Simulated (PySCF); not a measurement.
**C3H8BrFSi: density, localisation and related maps**

```xyz
14

C     1.5838   -0.6038    0.6334
C     1.0261   -0.0865   -0.6775
Br    0.6160   -1.6153   -1.8707
Si   -0.5828    0.9387   -0.5330
C    -1.9112   -0.0096    0.4149
F    -0.1607    2.2445    0.3291
H     1.8174    0.2426    1.2783
H     2.4942   -1.1815    0.4764
H     0.8605   -1.2385    1.1417
H     1.7962    0.4652   -1.2180
H    -0.9676    1.4477   -1.8391
H    -2.8418    0.5500    0.4321
H    -2.1160   -0.9756   -0.0375
H    -1.6147   -0.1785    1.4479
```

Geometry: GFN2-xTB.

All numbers below come from CAM-B3LYP/def2-SVPD, SCF density, gas phase (PySCF).

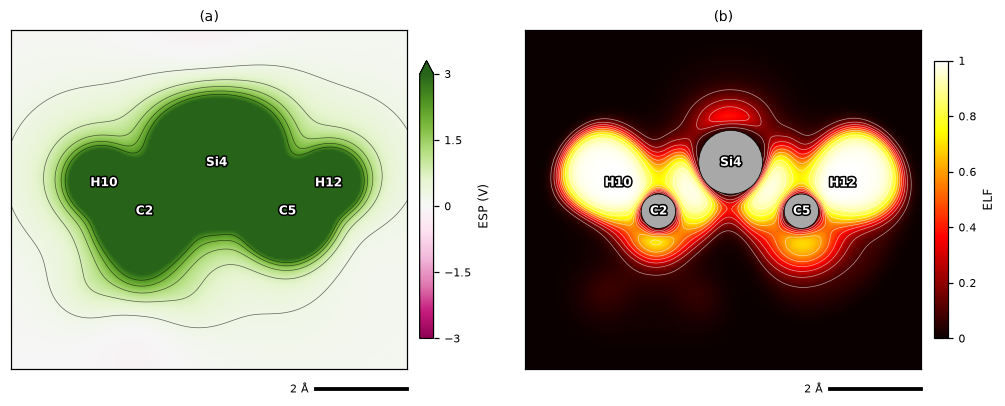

Figure 1. (a) electrostatic potential; (b) ELF on the plane of atoms Si4, C2 and H10. Grey discs cover the atomic cores in the ELF map.

What does the map show?

The section cuts through C, Si and H sites. C–Si (1.89 Å): the ELF peaks at about 0.95 between the atoms, as expected for localised, covalent bonding. C–H (1.09 Å): the ELF climbs to about 1 towards the hydrogen, as it does in any bond to H: an ordinary covalent bond to hydrogen. The potential has no marked negative region in this plane.

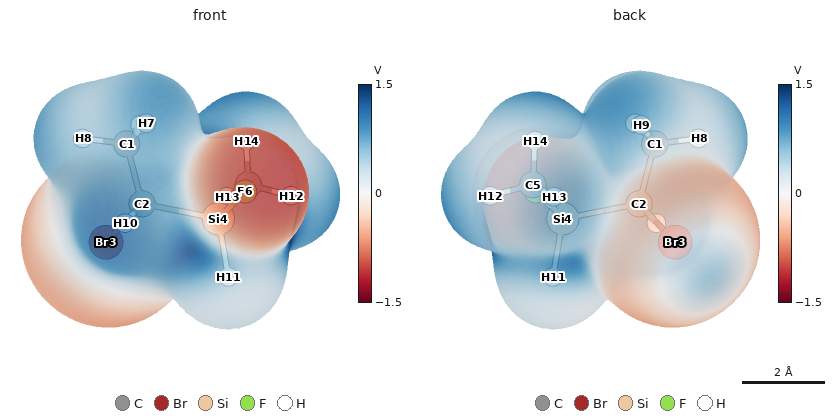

Figure 2. The molecular electrostatic potential painted on the density surface at 0.002 e/bohr³, seen from the front and from behind; red is negative and blue positive.

Describe the electrostatic potential map.

The most negative region (about −1.0 V) lies over F6, the most positive (about +1.3 V) over Si4. Br3 shows a σ-hole: about +0.6 V at the tip opposite its bond, against about −0.3 V on its flanks.

What dipole moment does the calculation give?

Its dipole moment is 0.94 D.

Timing: the TDDFT CAM-B3LYP/def2-SVPD run behind this (14 atoms in its input) took 1.7 min on one thread of Arm Neoverse N1, with a peak memory of 0.95 GiB. The host was shared, so the time is rough.
